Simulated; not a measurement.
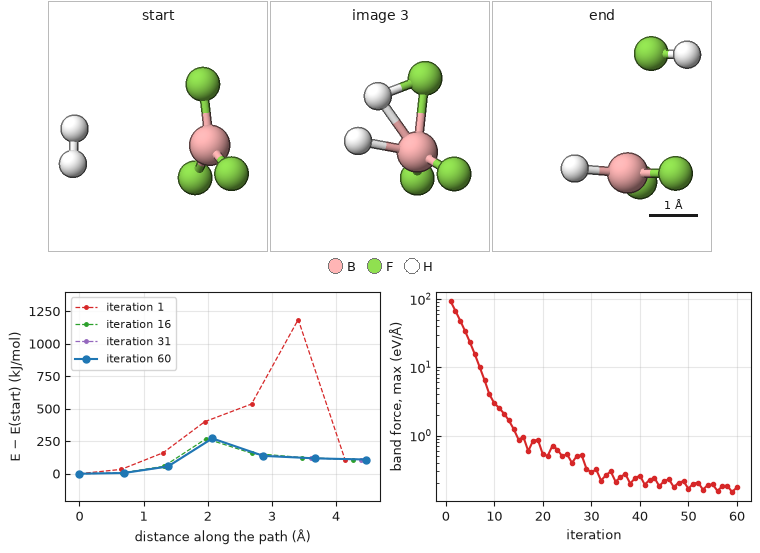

A search for the minimum-energy path of BH2F3, made up at the start of BF₃ and H$_{2}$ by the nudged elastic band. Images are numbered from 0 (start) to 6 (end). The plot follows the band through its iterations. The picture is a ball-and-stick view, seen at a tilt.

Computed with an electronic-structure code, RHF/def2-SVP. Settings: 5 movable images; climbing image; force threshold 0.05 eV/Å; iteration limit 60; optimiser L-BFGS; largest step 0.02 Å; starting path through a guess of the saddle point.

**Did the band converge, and can the barrier be trusted?**

The result isn't final. The band hadn't converged when the run stopped after 60 iterations. The largest component of the band force went from 93 to 0.17 eV/Å. The barrier read from it is provisional, though the highest image hardly moved in the last two iterations. The step length is far from the usual. The first iteration put the highest image at 1186.8 kJ/mol. The highest point, image 3, lies 271.6 kJ/mol above the start and 162.3 kJ/mol above the end; the end is at +109.3 kJ/mol relative to the start.

Limits of the set-up: the start holds two separate molecules, 3.0 Å apart at their closest, whose relative position is a soft coordinate and is computed without a dispersion correction; Hartree-Fock leaves out electron correlation.

The run took 2.9 min on 1 thread of Arm Neoverse V1, on a shared host, peak memory 0.11 GiB.
